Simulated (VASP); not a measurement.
## Single-point calculation, with input and output: KBr

System: KBr (Immm, 2 atoms in the cell).
Method: DFT, plane waves, PAW, settings varied from a PBE run (VASP 6.6.1).

The structure was built on a prototype by a generator. The geometry comes from this level: r2SCAN (a point of a series of strains).

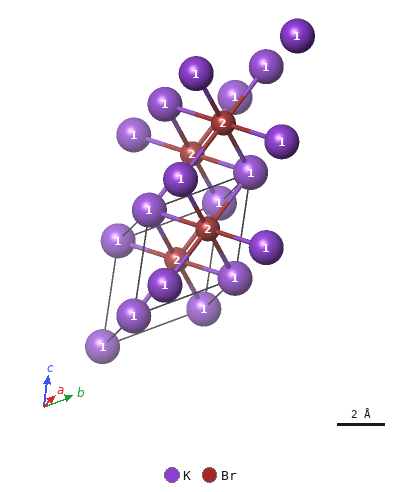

**Figure 1.** The structure (ball-and-stick view of the reduced cell, repeated 2 × 1 × 2, seen at an oblique angle; atoms are numbered from 1 in the order of the input). Near neighbours in the crystal (not all of them lie inside the picture): K has 6 Br at 3.30 Å; Br has 6 K at 3.30 Å.

### Results in brief

```tsv
quantity	value
outcome	converged
space group (tolerance 0.01 Å)	Immm (71)
electrons treated	16
free energy	−6.1962 eV
Fermi energy	−1.744 eV
band gap	4.43 eV
pressure	0.62 GPa
largest force (length of the vector)	under 0.001 eV/Å
hardware	1 CPU thread, shared host
wall time	63 s
peak memory	0.22 GiB
```

### Remarks

Settings chosen away from the usual ones: EDIFF = 1e-06; ISMEAR = 1; SIGMA = 0.3; MAXMIX = 5; NELM = 93. These settings are looser than, or depart from, a standard set-up, so the numbers are not reference values for this system.

### INCAR
```
ENCUT = 520.000000
GGA = PE
PREC = Accurate
IBRION = -1
ISIF = 2
NBANDS = 15
NSW = 0
LASPH = .TRUE.
LCHARG = .FALSE.
LWAVE = .FALSE.
LREAL = .FALSE.
EDIFF = 1e-06
ISMEAR = 1
SIGMA = 0.3
MAXMIX = 5
NELM = 93
```

### KPOINTS
```
KPOINTS created by Atomic Simulation Environment
0
Gamma
6 6 6
0 0 0
```

### POSCAR
```
K  Br
 1.0000000000000000
     0.0141996657000000    3.3022478341000001    3.3022478341000001
     3.3022478341000001    0.0141996657000000    3.3022478341000001
     3.3164474998000002    3.3164474998000002    0.0000000000000000
 K   Br
   1   1
Cartesian
  0.0000000000000000  0.0000000000000000  0.0000000000000000
  3.3164474998000006  3.3164474998000006  3.3022478341000001
```

Command:
```bash
mpirun -np 1 vasp_std
```

### OSZICAR
```
N       E                     dE             d eps       ncg     rms          rms(c)
DAV:   1     0.991362663975E+02    0.99136E+02   -0.68732E+03  1380   0.935E+02
DAV:   2    -0.202824492625E+00   -0.99339E+02   -0.91632E+02  1775   0.226E+02
DAV:   3    -0.612873105977E+01   -0.59259E+01   -0.59173E+01  1933   0.494E+01
DAV:   4    -0.636398138872E+01   -0.23525E+00   -0.23518E+00  2047   0.844E+00
DAV:   5    -0.636572149882E+01   -0.17401E-02   -0.17401E-02  1954   0.835E-01    0.310E+00
DAV:   6    -0.619696985927E+01    0.16875E+00   -0.21480E-01  1730   0.222E+00    0.226E+00
DAV:   7    -0.618616351366E+01    0.10806E-01   -0.10619E-01  1877   0.175E+00    0.102E+00
DAV:   8    -0.619504130528E+01   -0.88778E-02   -0.12001E-02  1491   0.788E-01    0.110E-01
DAV:   9    -0.619587600300E+01   -0.83470E-03   -0.87527E-04  1891   0.181E-01    0.785E-02
DAV:  10    -0.619613842365E+01   -0.26242E-03   -0.26390E-04  1443   0.937E-02    0.115E-02
DAV:  11    -0.619614780621E+01   -0.93826E-05   -0.14179E-05  2041   0.187E-02    0.543E-03
DAV:  12    -0.619615444308E+01   -0.66369E-05   -0.30834E-06  1435   0.110E-02    0.254E-03
DAV:  13    -0.619615730339E+01   -0.28603E-05   -0.33185E-06  1477   0.104E-02    0.465E-04
DAV:  14    -0.619615737336E+01   -0.69976E-07   -0.15040E-07  1523   0.240E-03
   1 F= -.61961574E+01 E0= -.62110598E+01  d E =0.447074E-01
```

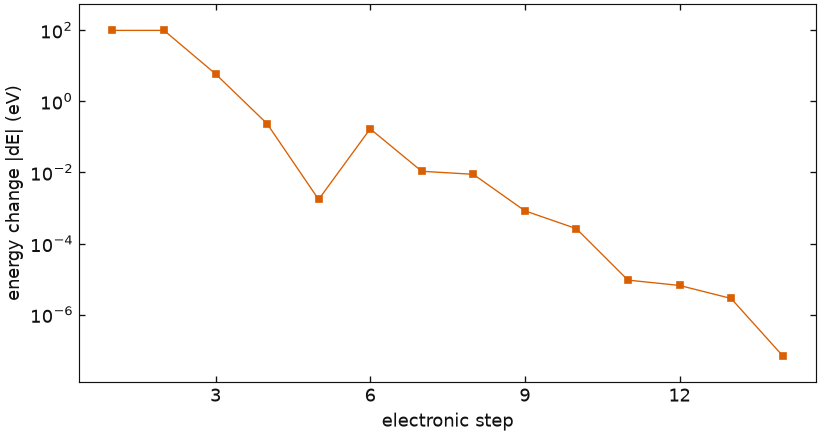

**Figure 2.** Convergence of the self-consistent field: energy change |dE| against the electronic step. It takes 14 electronic steps. The density is held fixed in the first few steps, and dE rises again when its update begins.

### Parts of OUTCAR
```
k-points           NKPTS =     46   k-points in BZ     NKDIM =     46   number of bands    NBANDS=     15

   NELECT =      16.0000    total number of electrons

   dimension x,y,z NGX =    36 NGY =   36 NGZ =   36
   dimension x,y,z NGXF=    72 NGYF=   72 NGZF=   72

  energy-cutoff  :      520.00
  volume of cell :       72.02
      direct lattice vectors                 reciprocal lattice vectors
     0.014199666  3.302247834  3.302247834    -0.152065899  0.152065899  0.151412015
     3.302247834  0.014199666  3.302247834     0.152065899 -0.152065899  0.151412015
     3.316447500  3.316447500  0.000000000     0.150763731  0.150763731 -0.151412015

 k-points in reciprocal lattice and weights: KPOINTS created by Atomic Simulation Env
   0.00000000  0.00000000  0.00000000       0.005
   0.16666667  0.00000000  0.00000000       0.019
   0.33333333  0.00000000  0.00000000       0.019
   0.50000000 -0.00000000  0.00000000       0.009
   0.16666667  0.16666667  0.00000000       0.009
   0.33333333  0.16666667  0.00000000       0.019
   0.50000000  0.16666667  0.00000000       0.019
  -0.33333333  0.16666667  0.00000000       0.019
  -0.16666667  0.16666667  0.00000000       0.009
   0.33333333  0.33333333  0.00000000       0.009
   0.50000000  0.33333333  0.00000000       0.019
  -0.33333333  0.33333333  0.00000000       0.009
   0.50000000  0.50000000  0.00000000       0.005
   0.00000000  0.00000000  0.16666667       0.019
   0.16666667  0.00000000  0.16666667       0.019
   0.33333333  0.00000000  0.16666667       0.037
   0.50000000 -0.00000000  0.16666667       0.037
  -0.33333333 -0.00000000  0.16666667       0.037
  -0.16666667 -0.00000000  0.16666667       0.037
   0.33333333  0.33333333  0.16666667       0.019
   0.50000000  0.33333333  0.16666667       0.037
  -0.33333333  0.33333333  0.16666667       0.037
  -0.16666667  0.33333333  0.16666667       0.019
   0.50000000  0.50000000  0.16666667       0.019
  -0.33333333  0.50000000  0.16666667       0.019
  -0.00000000 -0.00000000  0.33333333       0.019
   0.16666667 -0.00000000  0.33333333       0.037
   0.33333333 -0.00000000  0.33333333       0.019
   0.50000000 -0.00000000  0.33333333       0.037
  -0.33333333  0.00000000  0.33333333       0.037
  -0.16666667  0.00000000  0.33333333       0.037
   0.16666667  0.16666667  0.33333333       0.009
   0.50000000  0.16666667  0.33333333       0.037
  -0.33333333  0.16666667  0.33333333       0.019
   0.50000000  0.50000000  0.33333333       0.019
  -0.33333333  0.50000000  0.33333333       0.037
  -0.16666667  0.50000000  0.33333333       0.019
  -0.33333333 -0.33333333  0.33333333       0.009
   0.00000000  0.00000000  0.50000000       0.009
   0.16666667  0.00000000  0.50000000       0.037
   0.33333333  0.00000000  0.50000000       0.037
   0.50000000 -0.00000000  0.50000000       0.009
   0.16666667  0.16666667  0.50000000       0.019
   0.33333333  0.16666667  0.50000000       0.019
  -0.33333333  0.16666667  0.50000000       0.019
  -0.16666667  0.16666667  0.50000000       0.019

 E-fermi :  -1.7445

 k-point     1 :       0.0000    0.0000    0.0000
  band No.  band energies     occupation
      1     -29.5301      2.00000
      2     -14.0489      2.00000
      3     -13.0077      2.00000
      4     -13.0074      2.00000
      5     -13.0072      2.00000
      6      -1.7643      1.11143
      7      -1.7570      1.07069
      8      -1.7496      1.02891
      9       2.6766     -0.00000
     10       5.8203      0.00000
     11       5.8541      0.00000
     12       5.8879      0.00000
     13       6.6767      0.00000
     14       6.6771      0.00000
     15       9.8461      0.00000

 k-point     2 :       0.1667    0.0000    0.0000
  band No.  band energies     occupation
      1     -29.5287      2.00000
      2     -14.0985      2.00000
      3     -13.0091      2.00000
      4     -13.0086      2.00000
      5     -12.9406      2.00000
      6      -2.1174      2.07081
      7      -1.8531      1.57065
      8      -1.8435      1.52636
      9       3.3333     -0.00000
     10       5.7272      0.00000
     11       6.1464      0.00000
     12       6.1912      0.00000
     13       7.0316      0.00000
     14       7.0356      0.00000
     15      10.7444      0.00000

 k-point     3 :       0.3333    0.0000    0.0000
  band No.  band energies     occupation
      1     -29.5258      2.00000
      2     -14.1838      2.00000
      3     -13.0121      2.00000
      4     -13.0112      2.00000
      5     -12.8199      2.00000
      6      -2.6899      2.00008
      7      -2.0199      2.02879
      8      -2.0104      2.01797
      9       4.4424      0.00000
     10       5.9732      0.00000
     11       7.0181      0.00000
     12       7.0621      0.00000
     13       7.9233      0.00000
     14       7.9397      0.00000
     15       9.7494      0.00000

 k-point     4 :       0.5000   -0.0000    0.0000
  band No.  band energies     occupation
      1     -29.5244      2.00000
      2     -14.2215      2.00000
      3     -13.0136      2.00000
      4     -13.0125      2.00000
      5     -12.7642      2.00000
      6      -2.9298      2.00000
      7      -2.0985      2.07026
      8      -2.0890      2.06894
      9       4.8337      0.00000
     10       6.4882      0.00000
     11       7.9975      0.00000
     12       8.0398      0.00000
     13       8.2810      0.00000
     14       8.3271      0.00000
     15       9.1840      0.00000

 k-point     5 :       0.1667    0.1667    0.0000
  band No.  band energies     occupation
      1     -29.5282      2.00000
      2     -14.0939      2.00000
      3     -13.0164      2.00000
      4     -13.0162      2.00000
      5     -12.9340      2.00000
      6      -2.2078      2.05126
      7      -1.8516      1.56400
      8      -1.8346      1.48419
      9       3.4716     -0.00000
     10       5.2304      0.00000
     11       6.5022      0.00000
     12       6.5658      0.00000
     13       6.8763      0.00000
     14       7.3573      0.00000
     15      11.0145      0.00000

 [... the levels of 40 k-points are left out ...]

 k-point    46 :      -0.1667    0.1667    0.5000
  band No.  band energies     occupation
      1     -29.5233      2.00000
      2     -14.0976      2.00000
      3     -13.0576      2.00000
      4     -13.0411      2.00000
      5     -12.8813      2.00000
      6      -2.5776      2.00062
      7      -2.2853      2.02864
      8      -2.1481      2.06713
      9       5.4580      0.00000
     10       5.8311      0.00000
     11       6.7962      0.00000
     12       7.4079      0.00000
     13       8.5525      0.00000
     14       8.8867      0.00000
     15       9.2790      0.00000

  Total        0.2786448      0.2786448      0.2786961     -0.0113491      0.0000000      0.0000000
  in kB        6.1988425      6.1988425      6.1999830     -0.2524768      0.0000000      0.0000000
  external PRESSURE =       6.1992226 kB  Pullay stress =       0.0000000 kB

 POSITION                                       TOTAL-FORCE (eV/Angst)
 -----------------------------------------------------------------------------------
      0.00000      0.00000      0.00000         0.000000      0.000000     -0.000000
      3.31645      3.31645      3.30225        -0.000000     -0.000000      0.000000
 -----------------------------------------------------------------------------------
    total drift:                                0.000000      0.000000      0.000000

  FREE ENERGIE OF THE ION-ELECTRON SYSTEM (eV)
  ---------------------------------------------------
  free  energy   TOTEN  =        -6.1961573734 eV

  energy  without entropy=       -6.2408647487  energy(sigma->0) =       -6.21105983
```

Hardware: one MPI rank of Intel Xeon Platinum 8488C. The machine was shared with other jobs.
